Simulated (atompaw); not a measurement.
**Cm: pseudopotential generation**

Curium (Cm, Z = 96), core [Xe] 4f14 5d10, reference valence 5f7 6s2 6p6 6d1 7s2 7p0, valence charge 18. Computed at this level: PAW (atompaw) potential, PBE, scalar-relativistic, made with atompaw 4.2.0.5.

## Results in brief

- outcome: generated
- cutoffs needed: 110 Ry and 180 Ry (the cutoffs, on a coarse ladder, from which the occupation-weighted sum of valence levels, in a spherical-Bessel basis at the reference potential, stays within 10 and 1 mRy of its value at 400 Ry); ghost states and empty shells don't enter this sum
- ghost test: no ghost state below the valence levels in the s, p, d, f channels (spherical-Bessel basis up to 400 Ry, 20 bohr box)
- lowest eigenvalue of the overlap operator S in a Bessel basis (separate test): 0.092 (p channel)
- overlap eigenvalues printed by atompaw (projector basis): 0.0225, 0.161, 0.232, 0.81, 5.07, 11.1, 15.5, 15.7
- share of each valence orbital outside the PAW sphere: 6s 0 %, 7s 71 %, 6p 3 %, 7p 95 %, 6d 46 %, 5f 2 %
- range over which the phases arctan(r u′/u) at the test radius agree within 0.05 rad (a looser test near the poles than one of phase shifts): s: up to about 2.3 Ry; p: up to about 0.7 Ry; d: over the whole range computed; f: over the whole range computed
- valence energy, all-electron and PAW: −1181.1221 and −1181.1221 Ry
- hardware: 1 CPU thread, shared host
- wall time: 15 s

## Remarks

The scattering phases part by more than π/2 and stay apart in s from about 4.0 Ry: a level there is either far displaced or one that only the pseudo-atom has.

## The input
```
Cm 96
GGA-PBE scalarrelativistic loggrid 2001 logderivrange -6 5 276
7 7 6 5 0 0
7 1 0
6 2 1
5 3 7
0 0 0
c
c
c
c
c
v
v
c
c
c
c
v
v
c
c
c
v
c
v
3
3.00 2.50 2.35 2.30
n
n
y
0.8
n
y
0.8
n
custom rrkj gramschmidtortho besselshape
bessel
2.20
3.00
2.60
3.00
2.45
3.00
1.30
1.30
```

The lines that ask for output files, and the closing END, are left off the end of the input.

Run as:
```bash
atompaw < Cm.input > Cm.log
```

## Output
```
 Completed calculations for Cm (AE)

 Exchange-correlation type: GGA, Perdew-Burke-Ernzerhof

 Radial integration grid is logarithmic
 r0 =   7.2470609E-05 h =   6.9571785E-03   n =      2001 rmax =   8.0000000E+01

 Scalar relativistic calculation

 AEatom converged in  40 iterations
   nz     =  96.00
   delta  =       1.883556670704E-15

 All Electron Orbital energies:
  n  l      occupancy      energy
  1  0      2.0000000E+00 -9.4802905E+03
  2  0      2.0000000E+00 -1.8021927E+03
  3  0      2.0000000E+00 -4.6143840E+02
  4  0      2.0000000E+00 -1.2071023E+02
  5  0      2.0000000E+00 -2.7512302E+01
  6  0      2.0000000E+00 -4.1197810E+00
  7  0      2.0000000E+00 -3.3271247E-01
  2  1      6.0000000E+00 -1.4717733E+03
  3  1      6.0000000E+00 -3.7073487E+02
  4  1      6.0000000E+00 -9.1163592E+01
  5  1      6.0000000E+00 -1.8190358E+01
  6  1      6.0000000E+00 -1.9072927E+00
  7  1      0.0000000E+00 -8.1756462E-02
  3  2      1.0000000E+01 -2.9766540E+02
  4  2      1.0000000E+01 -6.3372872E+01
  5  2      1.0000000E+01 -8.8965289E+00
  6  2      1.0000000E+00 -1.4749903E-01
  4  3      1.4000000E+01 -3.4567347E+01
  5  3      7.0000000E+00 -4.9976297E-01

 Total energy
   Total                    :   -62451.32675695211947

 ---
 Completed calculations for Cm (SC)

 Exchange-correlation type: GGA, Perdew-Burke-Ernzerhof

 Radial integration grid is logarithmic
 r0 =   7.2470609E-05 h =   6.9571785E-03   n =      2001 rmax =   8.0000000E+01

 Scalar relativistic calculation

 SCatom converged in   4 iterations
   nz     =  96.00
   delta  =       7.714567342877E-16

 Valence Electron Orbital energies:
  n  l      occupancy      energy
   6  0      2.0000000E+00 -4.1197810E+00
   7  0      2.0000000E+00 -3.3271247E-01
   6  1      6.0000000E+00 -1.9072927E+00
   7  1      0.0000000E+00 -8.1756462E-02
   6  2      1.0000000E+00 -1.4749903E-01
   5  3      7.0000000E+00 -4.9976296E-01

 Total energy
   Total                    :   -62451.32675689060125
   Valence                  :    -1181.12206683076397

 PAW parameters:
       lmax =            3
         rc =    3.0197452301138257
        irc =         1530
   rc_shape =    2.5025837247323568
    rc_vloc =    2.3506860233166540
    rc_core =    2.3021305601091600
   Vloc: truncated form - Vps(r)=A.sin(qr)/r for r<rc
   Projector type: RRKJ pseudization + Gram-Schmidt ortho.
   Bessel compensation charge shape zeroed at   2.5026E+00

 Number of basis functions     8
 No.   n  nodes  l      Energy         Cp coeff         Occ
  1    6    5    0   -0.4119781E+01  0.1000000E+01  0.2000000E+01
  2    7    6    0   -0.3327125E+00  0.6581496E+00  0.2000000E+01
  3    6    4    1   -0.1907293E+01  0.1000000E+01  0.6000000E+01
  4    7    5    1   -0.8175646E-01  0.9678197E+00  0.0000000E+00
  5    6    3    2   -0.1474990E+00  0.1000000E+01  0.1000000E+01
  6  999    4    2    0.8000000E+00 -0.6433934E-01  0.0000000E+00
  7    5    1    3   -0.4997630E+00  0.1000000E+01  0.7000000E+01
  8  999    2    3    0.8000000E+00  0.3842364E-01  0.0000000E+00

 Eigenvalues of overlap operator (in the basis of projectors):
    1        2.25171728E-02
    2        1.60712231E-01
    3        2.32208634E-01
    4        8.09933852E-01
    5        5.06957008E+00
    6        1.11338495E+01
    7        1.54716631E+01
    8        1.57457681E+01

 Orbital leakage outside PAW augmentation regions
   orb  is_core?  %out_of_sphere
   1 0    T           0.00
   2 0    T           0.00
   3 0    T          -0.00
   4 0    T           0.00
   5 0    T           0.00
   6 0    F           0.20
   7 0    F          71.25
   2 1    T           0.00
   3 1    T           0.00
   4 1    T           0.00
   5 1    T           0.00
   6 1    F           2.52
   7 1    F          94.70
   3 2    T          -0.00
   4 2    T           0.00
   5 2    T           0.00
   6 2    F          46.09
   4 3    T           0.00
   5 3    F           1.50

 Summary of PAW energies
   Total valence energy     :  -1181.12211853190888
   Smooth energy            :    128.35112546489822
   One center               :  -1309.47324399680701
   Smooth kinetic           :     95.52277366459370
   Vloc energy              :     39.18189347770195
   Smooth exch-corr         :    -21.05980642377605
   One-center xc            :   -998.92592547557751
```

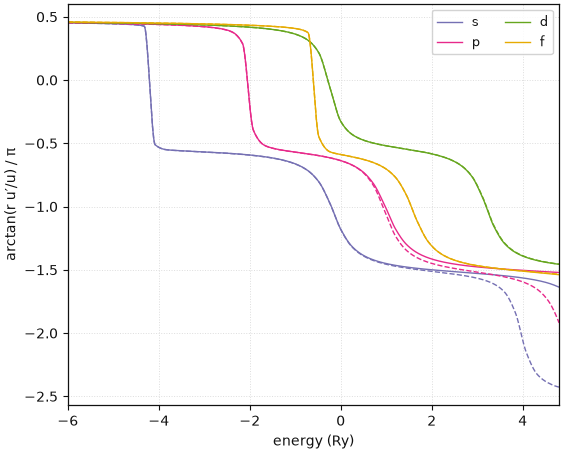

Figure 1. Unwrapped phase arctan(r u′/u) in units of π against energy, all-electron (solid) and pseudo (dashed); the pseudo phase is matched to the all-electron one at the reference energy. Here u = r R(r). A near-vertical step is a level narrower than the spacing of the points behind the curves.

- Range over which the phases agree within 0.05 rad: s: up to about 2.3 Ry; p: up to about 0.7 Ry; d: over the whole range drawn; f: over the whole range drawn.
- First channel to depart above its reference energy: the p channel: its phase error passes 0.05 rad 0.8 Ry above its reference energy, against 2.6 Ry for s.
- Ghost states: Going away from the reference energies, the phases part by more than π/2 in: s at about 4.0 Ry (above its reference energy, pseudo phase lower). Such a step is either a state that only one of the two atoms has or an ordinary level shifted in energy. The separate test gives: no ghost state below the valence levels in the s, p, d, f channels.

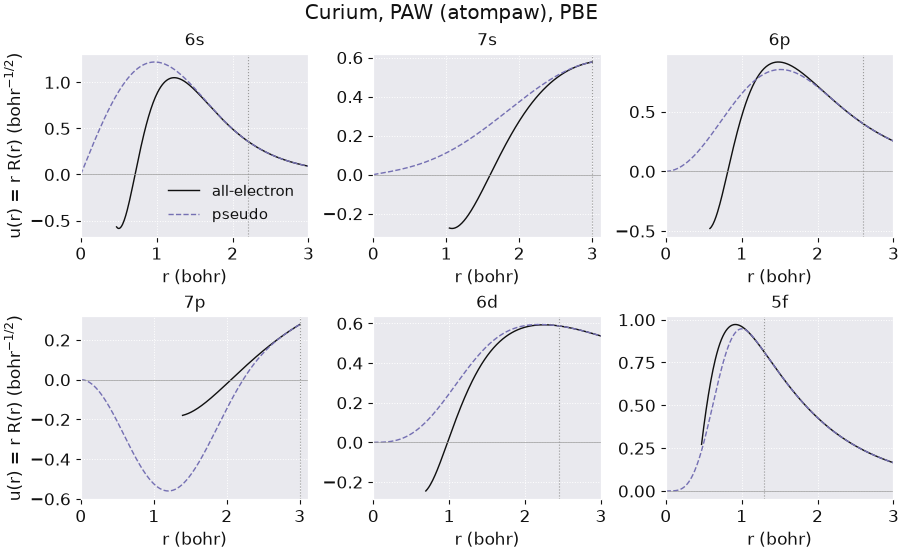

Figure 2. All-electron valence functions (solid) with their pseudo partners (dashed). Dotted lines mark the matching radii. The innermost oscillations of some all-electron curves aren't drawn. Pseudo-waves: 6s has no node; 7s has no node; 6p has no node; 7p has a node at about 2.2 bohr; 6d has no node; 5f has no node. A node in 7p is allowed, since a lower shell of the same l is also in the valence. 7s has no node although a lower shell of the same l is in the valence; a PAW or ultrasoft set allows that, since orthogonality runs through the overlap operator.

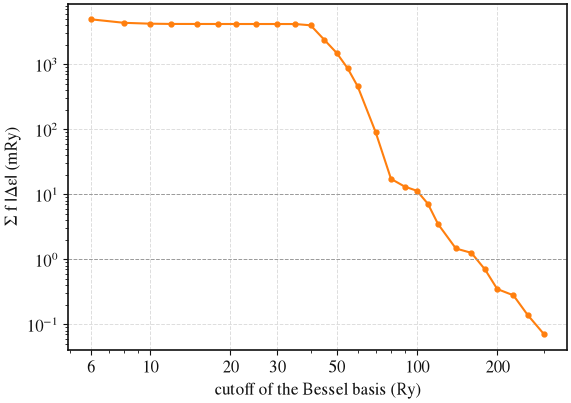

Figure 3. The pseudo-atom Hamiltonian at the reference potential is diagonalised in spherical Bessel functions (20 bohr box) up to the cutoff. Curve: occupation-weighted sum of the valence levels' distances from their values at 400 Ry.

- Cutoffs for 10 and 1 mRy in the occupation-weighted sum of levels: 110 Ry and 180 Ry, on the ladder of cutoffs that was run.
- Error at 80 Ry: about 17 mRy.

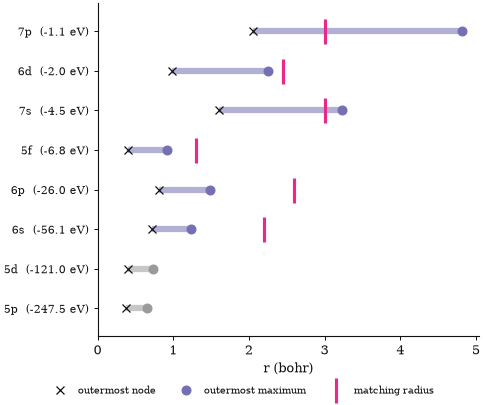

Figure 4. Outer shells of the all-electron reference atom: each bar runs from the outermost node (or the nucleus) to the outermost maximum of u(r); the tick is the radius chosen for the pseudo-wave. Shells without a tick have no pseudo-wave of their own. Levels, nodes and maxima are from ld1.x, scalar-relativistic.

- Radii against the shells: 6s: 2.20 bohr, outside the maximum; 6p: 2.60 bohr, outside the maximum; 5f: 1.30 bohr, outside the maximum; 7s: 3.00 bohr, between node and maximum; 6d: 2.45 bohr, outside the maximum; 7p: 3.00 bohr, between node and maximum.
